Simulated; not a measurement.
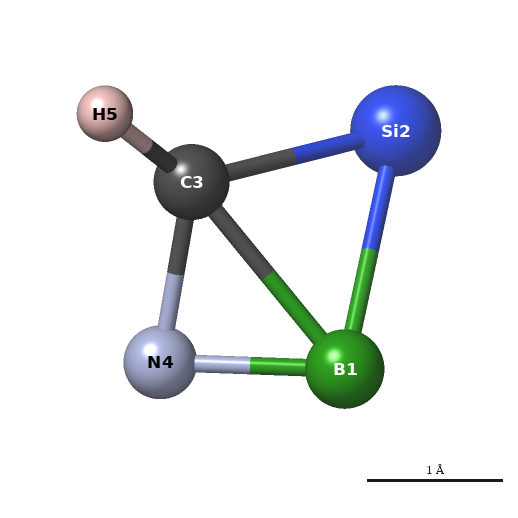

Orthographic view with a scale bar. State: neutral, doublet. The geometry was computed by an optimisation with PBE-D4/def2-SVP. No frequency run is at hand to confirm it as a minimum.

Give an XYZ file in the frame of the picture: x to the right, y up, z towards the viewer, origin at the mean of the atomic positions.

```xyz
5
CHBNSi
B    0.78  -1.02   0.02
Si   1.16   0.75  -0.88
C   -0.36   0.37   0.15
N   -0.59  -0.97  -0.19
H   -1.00   0.87   0.90
```

Cost: the run behind this (5 atoms in its input) took 21 s of wall time on 2 threads of Arm Neoverse V1. The host was shared, and the program was a development build.
